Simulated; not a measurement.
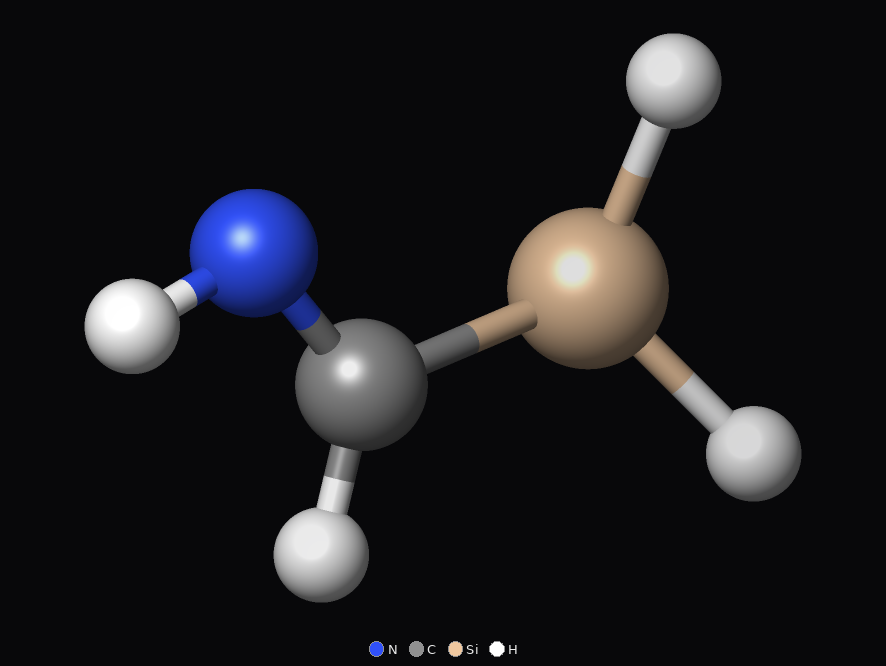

The species is neutral and a spin doublet. Computed geometry: PBE0-D4/def2-TZVP optimisation. No frequency run is at hand to confirm it as a minimum. Level of theory: UKS B3LYP-D4/def2-TZVPP.

What does the calculation give?

The species is CH4NSi.
- ⟨S²⟩ of the determinant: 0.758
- dispersion correction: −18.5 kJ/mol

Timing: the B3LYP-D4/def2-TZVPP run behind this (7 atoms in its input) took 3 s on 2 threads of Arm Neoverse V2. The host was shared with other jobs. The program was a development build.
